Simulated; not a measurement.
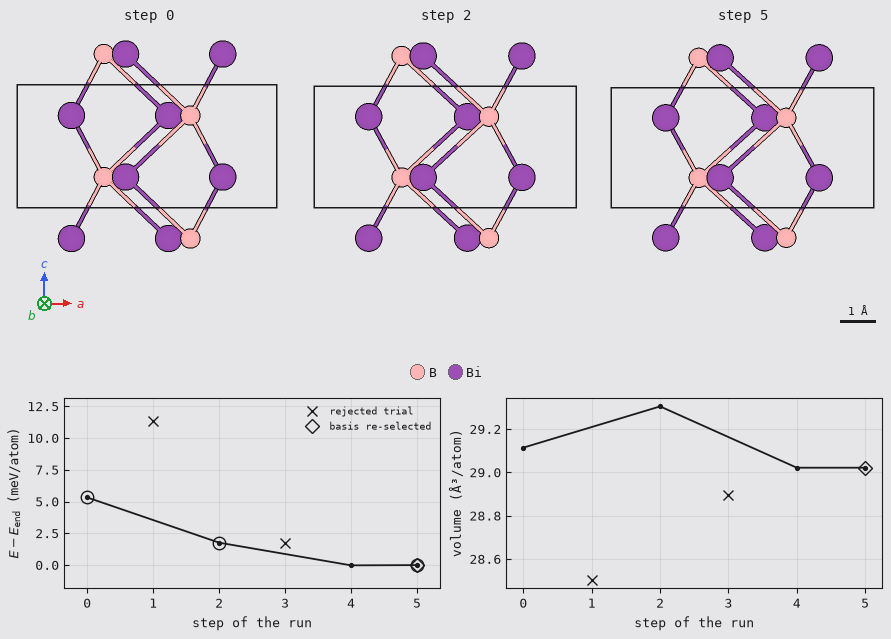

Frames of a relaxation of crystalline Bi3B (built on the Ni3Sn (D0_19)_194 type) (coarse preliminary run), marked on the history of the run. The picture is a ball-and-stick view of the cell of the calculation, seen along the b axis.

Case: Ni3Sn (D0_19) type (P6_3/mmc, No. 194).

These are results of DFT PBE, scalar-relativistic, plane waves, PAW, not measurements.

The input:
```yaml
crystal:
  lattice:
    - [8.6870914873, 0.0, 0.0]
    - [-4.3435457437, 7.523241913, 0.0]
    - [0.0, 0.0, 3.5638825529]
  atoms:
    - { symbol: B, position: [0.3333333333, 0.6666666667, 0.25] }
    - { symbol: B, position: [0.6666666667, 0.3333333333, 0.75] }
    - { symbol: Bi, position: [0.7914370959, 0.5828741917, 0.25] }
    - { symbol: Bi, position: [0.2085629041, 0.7914370959, 0.75] }
    - { symbol: Bi, position: [0.4171258083, 0.2085629041, 0.25] }
    - { symbol: Bi, position: [0.2085629041, 0.4171258083, 0.75] }
    - { symbol: Bi, position: [0.7914370959, 0.2085629041, 0.25] }
    - { symbol: Bi, position: [0.5828741917, 0.7914370959, 0.75] }
basis:
  ecutwfc: 420
kpoints:
  mp_grid: { grid: [3, 3, 6] }
hamiltonian:
  xc: pbe
scf:
  occupations: { method: gaussian, width: 0.1 }
  lower_state_search: "off"
output:
  forces: true
  stress: true
  eigenvalues: true
relax:
  adjacent_minimum: "off"
  f_tol: 0.04
  max_steps: 70
  cell: { stress_tol: 0.4 }
```

Run as
```bash
dft run input.yaml --threads 1 --pin off --max-ram 2560MiB --backend cpu --events-out ev --progress --plain --runs-dir out
```

**Describe the path.**

Over 2 accepted moves (5 points after the start) the energy falls by 5.3 meV per atom. The largest force component goes from 0.11 to 0.03 eV/Å. The pressure goes from 0.17 to 0.10 GPa. The line search rejected the trial steps at points 1, 3 of the run. The SCF was repeated once at an unchanged geometry on a basis and grid sized afresh for the cell, which shifted the energy by less than 0.05 meV per atom at most. The largest moves relative to the cell, 0.017 Å, are those of Bi3, Bi4, Bi5, Bi6, Bi7 and Bi8. Bi8 goes along [2 1 0]. B stays in place. The volume changes by −0.3 %, with a = b 8.687 → 8.782 Å (+1.1 %), c 3.564 → 3.476 Å (−2.5 %). Bond angles that change, for instance: Bi4–B1–Bi4 87.0° → 84.5°, B1–Bi4–B1 87.0° → 84.5°. The space group stays P6_3/mmc (No. 194). From step 0 to 2: volume +0.7 %, energy −3.6 meV per atom. From step 2 to 5: volume −1.0 %, energy −1.8 meV per atom.

```json
{"step": "0", "E − E(0), meV/atom": "0.00", "largest force component, eV/Å": "0.1106", "pressure, GPa": "0.17", "volume, Å³/atom": "29.115", "note": ""}
{"step": "1", "E − E(0), meV/atom": "6.03", "largest force component, eV/Å": "0.3822", "pressure, GPa": "-0.24", "volume, Å³/atom": "28.504", "note": "rejected"}
{"step": "2", "E − E(0), meV/atom": "-3.56", "largest force component, eV/Å": "0.0061", "pressure, GPa": "-0.40", "volume, Å³/atom": "29.305", "note": ""}
{"step": "3", "E − E(0), meV/atom": "-3.58", "largest force component, eV/Å": "0.1371", "pressure, GPa": "0.03", "volume, Å³/atom": "28.895", "note": "rejected"}
{"step": "4", "E − E(0), meV/atom": "-5.35", "largest force component, eV/Å": "0.0303", "pressure, GPa": "0.10", "volume, Å³/atom": "29.022", "note": ""}
{"step": "5", "E − E(0), meV/atom": "-5.33", "largest force component, eV/Å": "0.0302", "pressure, GPa": "0.10", "volume, Å³/atom": "29.022", "note": "same geometry, new basis"}
```

Cost: the PBE cell relaxation behind this (8 atoms in its input) took 61 s of wall time on one thread of Arm Neoverse V2, with a peak memory of 0.51 GiB. The host was shared, and the program was a development build.
